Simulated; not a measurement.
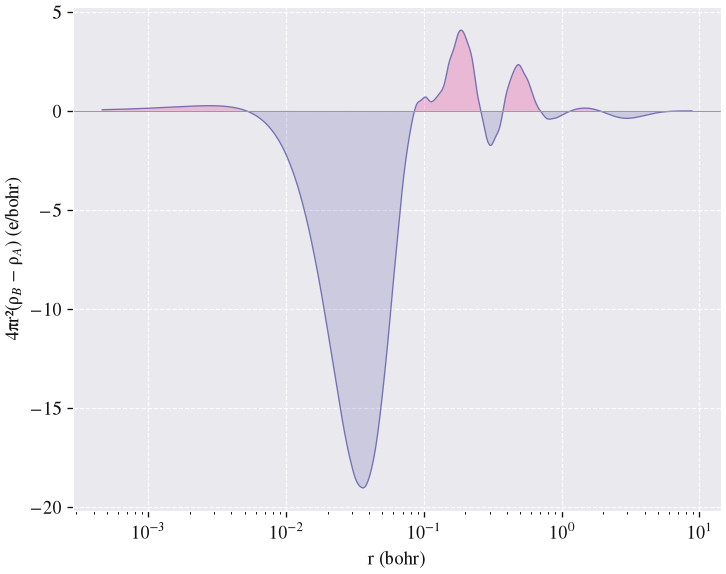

Two charge states of meitnerium were computed: Mt in [Rn] 5f14 6d7 7s2 (6d3/2: 4, 6d5/2: 3); Mt⁺ in [He] 2s2 2p5 3s2 3p6 3d10 4s2 4p6 4d10 4f14 5s2 5p6 5d10 5f14 6s2 6p6 6d7 7s2 (2p1/2: 2, 2p3/2: 3, 6d3/2: 4, 6d5/2: 3). Method: Dirac Kohn-Sham, PBE, spin-unpolarised, spherical densities, finite nucleus; computed with the in-house radial solver.

The plot shows the radial density of run B less that of run A; on the logarithmic r axis, areas aren't charges.

Question: Which run is A and which is B? Where does the charge move?

Answer: A is Mt in [Rn] 5f14 6d7 7s2 (6d3/2: 4, 6d5/2: 3); B is Mt⁺ in [He] 2s2 2p5 3s2 3p6 3d10 4s2 4p6 4d10 4f14 5s2 5p6 5d10 5f14 6s2 6p6 6d7 7s2 (2p1/2: 2, 2p3/2: 3, 6d3/2: 4, 6d5/2: 3). B holds 0.83 electrons more than A where the difference is positive (most at r = 0.19 bohr) and 1.8 electrons fewer where it is negative (most at r = 0.036 bohr), a net change of −1. The energy of B less that of A is 25.57 keV.

Time and hardware: of two timed runs behind this, the shorter took 0.22 s of wall time and the longer 0.23 s, on one thread (processor not recorded).
